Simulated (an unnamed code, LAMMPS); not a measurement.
# Which site? As in place of Si in glassy 72SiO2-6Al2O3-22SrO (mol %) (93 atoms), part 2 of 3

Aim: make As in place of Si at several sites of glassy 72SiO2-6Al2O3-22SrO (mol %) (93 atoms), relax each, and compare their energies.

unnamed code; Kohn-Sham DFT, PBE, PAW (set soft_2), plane waves.

The cell: 23 Si, 4 Al, 7 Sr and 59 O. The quench rate of 10 K/ps is many orders above laboratory rates. The starting topology of bonds comes from the classical model. The Brillouin zone is sampled at Γ only, in a cell whose shortest periodic width is 11 Å.

So far. Step 2 (Single point at the start): The r.m.s. force at the start is 0.87 eV/Å. Step 3 (Relaxation): The relaxation converged after 10 steps, 4.64 eV below its start, with a largest force component of 0.016 eV/Å.

**5. As on a site of Si, site Si10**

The site has 4 bonded neighbours (O4) at 1.64 Å on average, by cutoffs that count no bonds between two metal atoms or like ions. The change is made in the relaxed cell and the atoms are relaxed again, with spin allowed.

Input file input.yaml:

```yaml
crystal:
  lattice:
    - [11.07404, 0.0, 0.0]
    - [0.0, 11.07404, 0.0]
    - [0.0, 0.0, 11.07404]
  atoms:
    [... atom lines 1 to 6 left out ...]
    - { symbol: Si, position: [0.77676, 0.39319, 0.99285] }
    - { symbol: Si, position: [0.72377, 0.35317, 0.48241] }
    - { symbol: Si, position: [0.40741, 0.06262, 0.84071] }
    - { symbol: As, position: [0.78333, 0.81423, 0.6392], spin: 0.6 }
    - { symbol: Si, position: [0.64201, 0.94396, 0.43189] }
    - { symbol: Si, position: [0.22908, 0.52635, 0.98134] }
    - { symbol: Si, position: [0.25714, 0.41126, 0.40888] }
    [... atom lines 14 to 93 left out ...]
magnetization:
  spin_polarized: true
kpoints:
  mp_grid: { grid: [1, 1, 1] }
hamiltonian:
  xc: pbe
scf:
  occupations: { method: fermi_dirac, width: 0.025 }
  lower_state_search: "off"
output:
  forces: true
  eigenvalues: true
relax:
  f_tol: 0.05
  max_steps: 90
```

On the command line:

```sh
$ dft run input.yaml --threads 4 --pin off --max-ram 8192MiB --backend cpu --events-out ev --progress --plain --runs-dir out
```

Numbers of over 12 decimals in the logs are rounded to 6 here.

Output:

```text
[...]
Crystal: 93 atoms, lattice volume = 1358.058 Å³
Basis set: ecut = 420 eV, 26745 PW (Γ), exchange–correlation on 150×150×150 points (8 copies of the dense FFT grid, shifted against one another)
Bands: 364, of which v1, the nominal top of the filled ones, is band 270 counted from 1 (269 counted from 0)
Symmetry: 1 space group operations
[...]
k-points: 1
[...]
Starting moments: Σ|m| = 3 μB on 5 of 93 sites
[...]
SCF iter   1: F=—  HF=-79440.801501 eV  |F-HF|=—  |Δ(HF+E_count)|=         —  Δρ=5.07e-2 (↑4.75e-2 ↓5.07e-2)  dr2=1.67e2  dr2_m=1.53e0  M=0.179 μB ∫|m|=0.555 μB  β_m=0.30  ethr=3.10e-3  ⟨swp⟩=9.0  Hψ=4070  notcnv=0  defer=112
[...]
spin=Collinear: Kerker preconditioning applied to the charge; magnetization (m = ρ↑ − ρ↓) channel mixes plain (no charge-response kernel on spin).
SCF iter   2: F=—  HF=-79414.780477 eV  |F-HF|=—  |Δ(HF+E_count)|=    2.60e1  Δρ=3.02e-2 (↑2.85e-2 ↓3.02e-2)  dr2=8.47e1  dr2_m=7.95e-1  M=0.526 μB ∫|m|=0.791 μB  β_m=0.30  ethr=3.10e-3  ⟨swp⟩=2.0  Hψ=1276  notcnv=0  defer=166
[...]
spin=Collinear: Resta preconditioning applied to the charge; magnetization (m = ρ↑ − ρ↓) channel mixes plain (no charge-response kernel on spin).
SCF iter   3: F=—  HF=-79394.783813 eV  |F-HF|=—  |Δ(HF+E_count)|=    2.00e1  Δρ=1.58e-2 (↑1.57e-2 ↓1.58e-2)  dr2=2.43e1  dr2_m=3.99e-1  M=0.678 μB ∫|m|=0.797 μB  β_m=0.30  ethr=3.10e-3  ⟨swp⟩=4.0  Hψ=1982  notcnv=0  defer=168
SCF iter   4: F=—  HF=-79387.562941 eV  |F-HF|=—  |Δ(HF+E_count)|=    7.22e0  Δρ=6.49e-3 (↑6.45e-3 ↓6.49e-3)  dr2=2.01e0  dr2_m=1.73e-1  M=0.740 μB ∫|m|=0.799 μB  β_m=0.30  ethr=3.10e-3  ⟨swp⟩=4.5  Hψ=1626  notcnv=0  defer=172
[...]
SCF iter   8: F=—  HF=-79387.535493 eV  |F-HF|=—  |Δ(HF+E_count)|=   1.70e-2  Δρ=1.18e-3 (↑1.14e-3 ↓1.18e-3)  dr2=5.96e-3  dr2_m=1.53e-2  M=0.654 μB ∫|m|=0.688 μB  β_m=0.30  ethr=3.43e-6  ⟨swp⟩=2.5  Hψ=1112  notcnv=0  defer=172
[...]
spin-set hold released at iteration 8 (site moments contracting): the magnetisation degrees of freedom join the quasi-Newton model from the next iteration; the mixer history was flushed
SCF iter   9: F=—  HF=-79387.540595 eV  |F-HF|=—  |Δ(HF+E_count)|=   5.10e-3  Δρ=8.67e-4 (↑8.60e-4 ↓8.67e-4)  dr2=3.62e-3  dr2_m=8.52e-3  M=0.650 μB ∫|m|=0.682 μB  β_m=0.65  ethr=1.11e-6  ⟨swp⟩=2.0  Hψ=989  notcnv=0  defer=172
[...]
SCF iter  12: F=-79387.549299 eV  HF=-79387.549295 eV  |F-HF|=4.16e-6  |Δ(HF+E_count)|=   9.28e-5  Δρ=1.37e-5 (↑1.37e-5 ↓1.23e-5)  dr2=1.14e-5  dr2_m=2.70e-7  M=0.634 μB ∫|m|=0.668 μB  ethr=1.16e-8  ⟨swp⟩=15.5  Hψ=5200  notcnv=0
SCF 1 converged in 12 iterations: F = -79387.549299 eV  dr2 = 1.14e-5
[...]
relax step   1: F+E_penalty+E_count = -79387.54929910 eV  Δ(F+E_penalty+E_count) = +0.000e0 eV  max|allowed force component| = 3.537e0 eV/Å  Δτ_max = 0.0000 Å  (12 SCF iters, dr2 threshold 6.25e-5 eV, accepted)
[... from here on, the SCF cycles and remarks between the steps are left out ...]
relax step   2: F+E_penalty+E_count = -79388.23418892 eV  Δ(F+E_penalty+E_count) = -6.849e-1 eV  max|allowed force component| = 2.313e0 eV/Å  Δτ_max = 0.1947 Å  (7 SCF iters, dr2 threshold 1.00e-4 eV, accepted)
relax step   3: F+E_penalty+E_count = -79388.98840482 eV  Δ(F+E_penalty+E_count) = -7.542e-1 eV  max|allowed force component| = 1.619e0 eV/Å  Δτ_max = 0.1209 Å  (6 SCF iters, dr2 threshold 1.00e-4 eV, accepted)
relax step   4: F+E_penalty+E_count = -79389.37556637 eV  Δ(F+E_penalty+E_count) = -3.872e-1 eV  max|allowed force component| = 6.776e-1 eV/Å  Δτ_max = 0.1949 Å  (7 SCF iters, dr2 threshold 1.00e-4 eV, accepted)
relax step   5: F+E_penalty+E_count = -79389.48775968 eV  Δ(F+E_penalty+E_count) = -1.122e-1 eV  max|allowed force component| = 5.549e-1 eV/Å  Δτ_max = 0.0477 Å  (5 SCF iters, dr2 threshold 8.04e-5 eV, accepted)
relax step   6: F+E_penalty+E_count = -79389.66844299 eV  Δ(F+E_penalty+E_count) = -1.807e-1 eV  max|allowed force component| = 5.725e-1 eV/Å  Δτ_max = 0.1950 Å  (7 SCF iters, dr2 threshold 5.39e-5 eV, accepted)
relax step   7: F+E_penalty+E_count = -79389.73689699 eV  Δ(F+E_penalty+E_count) = -6.845e-2 eV  max|allowed force component| = 4.044e-1 eV/Å  Δτ_max = 0.0660 Å  (6 SCF iters, dr2 threshold 1.00e-4 eV, accepted)
relax step   8: F+E_penalty+E_count = -79389.82003905 eV  Δ(F+E_penalty+E_count) = -8.314e-2 eV  max|allowed force component| = 5.992e-1 eV/Å  Δτ_max = 0.2000 Å  (7 SCF iters, dr2 threshold 8.16e-5 eV, accepted)
relax step   9: F+E_penalty+E_count = -79389.87585461 eV  Δ(F+E_penalty+E_count) = -5.582e-2 eV  max|allowed force component| = 2.525e-1 eV/Å  Δτ_max = 0.0823 Å  (6 SCF iters, dr2 threshold 1.00e-4 eV, accepted)
relax step  10: F+E_penalty+E_count = -79389.90849916 eV  Δ(F+E_penalty+E_count) = -3.264e-2 eV  max|allowed force component| = 1.804e-1 eV/Å  Δτ_max = 0.0579 Å  (7 SCF iters, dr2 threshold 1.13e-5 eV, accepted)
[...]
relax step  18: F+E_penalty+E_count = -79390.05758907 eV  Δ(F+E_penalty+E_count) = -3.459e-2 eV  max|allowed force component| = 3.476e-1 eV/Å  Δτ_max = 0.1917 Å  (8 SCF iters, dr2 threshold 8.12e-6 eV, accepted)
relax step  19: F+E_penalty+E_count = -79390.11253711 eV  Δ(F+E_penalty+E_count) = -5.495e-2 eV  max|allowed force component| = 5.701e-1 eV/Å  Δτ_max = 0.1991 Å  (7 SCF iters, dr2 threshold 1.00e-4 eV, accepted)
relax step  20: F+E_penalty+E_count = -79390.13316803 eV  Δ(F+E_penalty+E_count) = -2.063e-2 eV  max|allowed force component| = 7.159e-1 eV/Å  Δτ_max = 0.1523 Å  (7 SCF iters, dr2 threshold 1.00e-4 eV, accepted)
relax step  21: F+E_penalty+E_count = -79390.17030846 eV  Δ(F+E_penalty+E_count) = -3.714e-2 eV  max|allowed force component| = 7.905e-1 eV/Å  Δτ_max = 0.2000 Å  (8 SCF iters, dr2 threshold 1.00e-4 eV, accepted)
relax step  22: F+E_penalty+E_count = -79390.24519585 eV  Δ(F+E_penalty+E_count) = -7.489e-2 eV  max|allowed force component| = 4.630e-1 eV/Å  Δτ_max = 0.1295 Å  (6 SCF iters, dr2 threshold 1.00e-4 eV, accepted)
relax step  23: F+E_penalty+E_count = -79390.25931232 eV  Δ(F+E_penalty+E_count) = -1.412e-2 eV  max|allowed force component| = 3.954e-1 eV/Å  Δτ_max = 0.2000 Å  (8 SCF iters, dr2 threshold 7.36e-5 eV, accepted)
relax step  24: F+E_penalty+E_count = -79390.31844377 eV  Δ(F+E_penalty+E_count) = -5.913e-2 eV  max|allowed force component| = 2.530e-1 eV/Å  Δτ_max = 0.0849 Å  (6 SCF iters, dr2 threshold 5.37e-5 eV, accepted)
relax step  25: F+E_penalty+E_count = -79390.36148749 eV  Δ(F+E_penalty+E_count) = -4.304e-2 eV  max|allowed force component| = 2.301e-1 eV/Å  Δτ_max = 0.2000 Å  (8 SCF iters, dr2 threshold 2.62e-5 eV, accepted)
relax step  26: F+E_penalty+E_count = -79390.38292569 eV  Δ(F+E_penalty+E_count) = -2.144e-2 eV  max|allowed force component| = 3.342e-1 eV/Å  Δτ_max = 0.1380 Å  (7 SCF iters, dr2 threshold 2.17e-5 eV, accepted)
relax step  27: F+E_penalty+E_count = -79390.41020063 eV  Δ(F+E_penalty+E_count) = -2.727e-2 eV  max|allowed force component| = 2.928e-1 eV/Å  Δτ_max = 0.0615 Å  (5 SCF iters, dr2 threshold 9.24e-5 eV, accepted)
relax step  28: F+E_penalty+E_count = -79390.47322334 eV  Δ(F+E_penalty+E_count) = -6.302e-2 eV  max|allowed force component| = 3.812e-1 eV/Å  Δτ_max = 0.2000 Å  (7 SCF iters, dr2 threshold 6.58e-5 eV, accepted)
relax step  29: F+E_penalty+E_count = -79390.49869750 eV  Δ(F+E_penalty+E_count) = -2.547e-2 eV  max|allowed force component| = 4.133e-1 eV/Å  Δτ_max = 0.1403 Å  (6 SCF iters, dr2 threshold 1.00e-4 eV, accepted)
relax step  30: F+E_penalty+E_count = -79390.52974941 eV  Δ(F+E_penalty+E_count) = -3.105e-2 eV  max|allowed force component| = 2.769e-1 eV/Å  Δτ_max = 0.0528 Å  (5 SCF iters, dr2 threshold 1.00e-4 eV, accepted)
relax step  31: F+E_penalty+E_count = -79390.58720128 eV  Δ(F+E_penalty+E_count) = -5.745e-2 eV  max|allowed force component| = 1.948e-1 eV/Å  Δτ_max = 0.2000 Å  (7 SCF iters, dr2 threshold 3.44e-5 eV, accepted)
relax step  32: F+E_penalty+E_count = -79390.63363685 eV  Δ(F+E_penalty+E_count) = -4.644e-2 eV  max|allowed force component| = 3.662e-1 eV/Å  Δτ_max = 0.1954 Å  (7 SCF iters, dr2 threshold 1.70e-5 eV, accepted)
relax step  33: F+E_penalty+E_count = -79390.64786850 eV  Δ(F+E_penalty+E_count) = -1.423e-2 eV  max|allowed force component| = 5.595e-1 eV/Å  Δτ_max = 0.1432 Å  (6 SCF iters, dr2 threshold 6.63e-5 eV, accepted)
relax step  34: F+E_penalty+E_count = -79390.63298480 eV  Δ(F+E_penalty+E_count) = +1.488e-2 eV  max|allowed force component| = 7.571e-1 eV/Å  Δτ_max = 0.0698 Å  (6 SCF iters, dr2 threshold 1.00e-4 eV, rejected (line search))
relax step  35: F+E_penalty+E_count = -79390.67188501 eV  Δ(F+E_penalty+E_count) = -2.402e-2 eV  max|allowed force component| = 1.958e-1 eV/Å  Δτ_max = 0.0349 Å  (10 SCF iters, accepted)
relax step  36: F+E_penalty+E_count = -79390.67463893 eV  Δ(F+E_penalty+E_count) = -2.754e-3 eV  max|allowed force component| = 1.365e-1 eV/Å  Δτ_max = 0.0291 Å  (6 SCF iters, dr2 threshold 4.70e-6 eV, accepted)
relax step  37: F+E_penalty+E_count = -79390.67736881 eV  Δ(F+E_penalty+E_count) = -2.730e-3 eV  max|allowed force component| = 1.017e-1 eV/Å  Δτ_max = 0.0393 Å  (9 SCF iters, accepted)
relax step  38: F+E_penalty+E_count = -79390.67974350 eV  Δ(F+E_penalty+E_count) = -2.375e-3 eV  max|allowed force component| = 5.390e-2 eV/Å  Δτ_max = 0.0226 Å  (6 SCF iters, dr2 threshold 5.03e-6 eV, accepted)
relax step  39: F+E_penalty+E_count = -79390.68048710 eV  Δ(F+E_penalty+E_count) = -7.436e-4 eV  max|allowed force component| = 1.437e-2 eV/Å  Δτ_max = 0.0085 Å  (7 SCF iters, accepted)
SCF converged after 7 iterations
Magnetization: 1.0000 μB (270.0000 up, 269.0000 down)
Absolute magnetization: 1.0867 μB (∫|ρ↑−ρ↓|, with the PAW one-centre terms)
[...]
Per-site moments (μB) at R_I (Å): [(-4.069079897289023e-6, 0.664418), (8.917059070090793e-6, 0.671878), (1.7340344887615766e-6, 0.655368), (6.787896632634519e-6, 0.664829), (1.3615226269144408e-6, 0.664182), [...]
Free energy (F): -79390.680487 eV
[...]
Internal energy: -79390.680487 eV  (E = F + TS)
E sigma→0 (E₀):  -79390.680487 eV
Entropy (-TS):   -0.000000 eV (-0.000 meV/atom)
Fermi energy:    4.925708 eV
[...]
Σ components = -79390.680487   (vs F -79390.680487, Δ=0.00e0)
--- Forces (eV/Å), atoms counted from 1 ---
  atom   1  Si     0.00154143     0.00244627     0.00498840
  atom   2  Si    -0.00098069     0.00605706     0.00315252
  atom   3  Si    -0.01271079    -0.00108782    -0.00021455
  atom   4  Si     0.00177454     0.00198945     0.01277033
[...]
atom  93  O      0.00076596    -0.00210481    -0.00457915
  max |Σ_I F_I| component: 1.40e-4 eV/Å
--- Band table (eV) ---
[...]
--- Relaxed structure (39 steps of the walk, 37 accepted, 0 SCFs on fresh bases) ---
  F+E_penalty+E_count = -79390.68048710 eV   max|allowed force component| = 1.437e-2 eV/Å
  atoms:
    - { symbol: Si, position: [0.125792, 0.547969, 0.613939] }
    - { symbol: Si, position: [0.730325, 0.125033, 0.065521] }
    - { symbol: Si, position: [0.381186, 0.575837, 0.215289] }
    - { symbol: Si, position: [0.464063, 0.428702, 0.597283] }
[...]
- { symbol: O, position: [0.125803, 0.432032, 0.701770] }
```

It took 17 min on 4 threads of Arm Neoverse V2, shared host; peak memory 2.8 GiB; 65 min of CPU time.

The relaxation converged after 39 steps, 3.13 eV below its start, with a largest force component of 0.014 eV/Å.

Local excerpt of 10 atoms (numbers count through the whole input) about the As atom, after relaxation; x, y, z are measured from there.

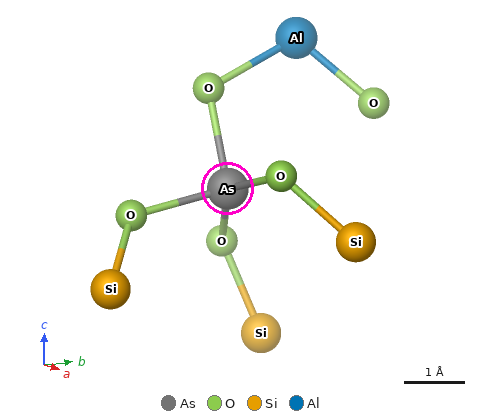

The atoms of the table, within 3.1 Å (arrows a, b, c point along x, y, z); some may hide others; the central atom is ringed.

```
atom      x      y      z  distance (Å)  bonds  moment (μB)
As10   0.00   0.00   0.00          0.00      4         0.10
 O51  -0.77  -0.02   1.59          1.77      2         0.05
 O42  -0.03  -1.75  -0.34          1.79      2         0.04
 O61  -1.38   0.49  -1.13          1.86      2         0.19
 O73   1.97   0.12   0.51          2.03      3         0.22
Si18   2.57   1.22  -0.60          2.91      4         0.00
 O83  -0.06   2.69   1.27          2.98      2         0.01
Al26  -0.91   1.65   2.31          2.98      4         0.00
Si11  -0.96   1.03  -2.68          3.03      4         0.00
 Si6   1.02  -2.59  -1.38          3.11      4         0.00
```

The column of bonds counts only the pairs O-Si within 1.95 Å, O-Sr within 3.18 Å, O-Al within 2.33 Å, O-As within 2.26 Å; other neighbours, such as metal atoms beside each other in a compound, aren't counted, and periodic images can show an atom twice.

The largest move is 2.23 Å, by O69.

**6. As on a site of Si, site Si16**

The site has 4 bonded neighbours (O4) at 1.70 Å on average. 

Input and log are left out; they have the form of those shown for this kind of step.

Elapsed: 9.6 min, on 4 threads of Arm Neoverse V2, shared host; peak memory 2.8 GiB; 38 min of CPU time.

The relaxation converged after 20 steps, 2.22 eV below its start, with a largest force component of 0.047 eV/Å.

**7. As on a site of Si, site Si13**

The site has 4 bonded neighbours (O4) at 1.63 Å on average. 

Input and log are left out; they have the form of those shown for this kind of step.

Run time: 7 min. Hardware: 4 threads of Arm Neoverse V2, shared host; peak memory 2.9 GiB; 28 min of CPU time.

The relaxation converged after 15 steps, 2.63 eV below its start, with a largest force component of 0.038 eV/Å.

**8. As on a site of Si, site Si12**

The site has 4 bonded neighbours (O4) at 1.64 Å on average. 

Input and log are left out; they have the form of those shown for this kind of step.

Wall time 11 min (4 threads of Arm Neoverse V2, shared host); peak memory 2.9 GiB; 44 min of CPU time.

The program notes that starting moments were not kept.

The relaxation converged after 22 steps, 2.35 eV below its start, with a largest force component of 0.034 eV/Å.

Local excerpt of 10 atoms (numbers count through the whole input) about the As atom, after relaxation; x, y, z are measured from there.

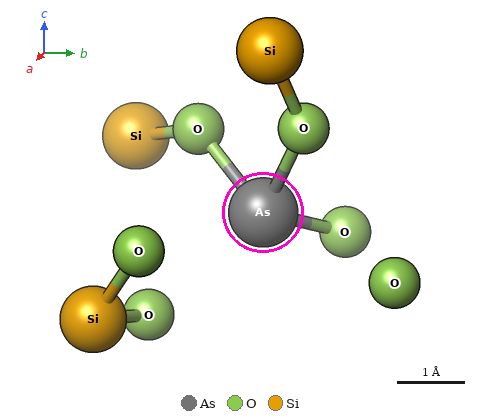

The atoms of the table, within 3.3 Å (arrows a, b, c point along x, y, z); some may hide others; the central atom is ringed.

```
atom      x      y      z  distance (Å)  bonds  moment (μB)
As12   0.00   0.00   0.00          0.00      3         0.09
 O66  -1.28   1.02  -0.52          1.72      3         0.14
 O44  -0.85  -1.14   1.07          1.78      2         0.03
 O59   0.76   0.75   1.46          1.81      2         0.11
 O88   0.31  -1.69  -1.56          2.32      2         0.15
 O55   1.57   2.28  -0.68          2.85      3         0.02
 O67   2.54  -1.45  -0.14          2.92      3         0.02
Si17  -1.95  -2.28   0.70          3.08      4         0.00
Si14   1.84  -2.26  -1.35          3.21      4         0.00
 Si3   1.62   0.39   2.81          3.27      4         0.00
```

The column of bonds counts only the pairs O-Si within 2.16 Å, O-Sr within 3.23 Å, O-Al within 2.38 Å, O-As within 2.08 Å; other neighbours, such as metal atoms beside each other in a compound, aren't counted, and periodic images can show an atom twice.

The largest move is 0.94 Å, by O88.

(Continued in part 3 of 3.)

[Logs are printed without paths, hosts, clocks, repeated set-up lines and the standing remarks that a program may print on its own settings, such as how far it seeks lower states.]

[Hosts, paths, dates, database ids (printed as entryN), source tags and the programs' standing remarks are cut or masked in the printed files.]
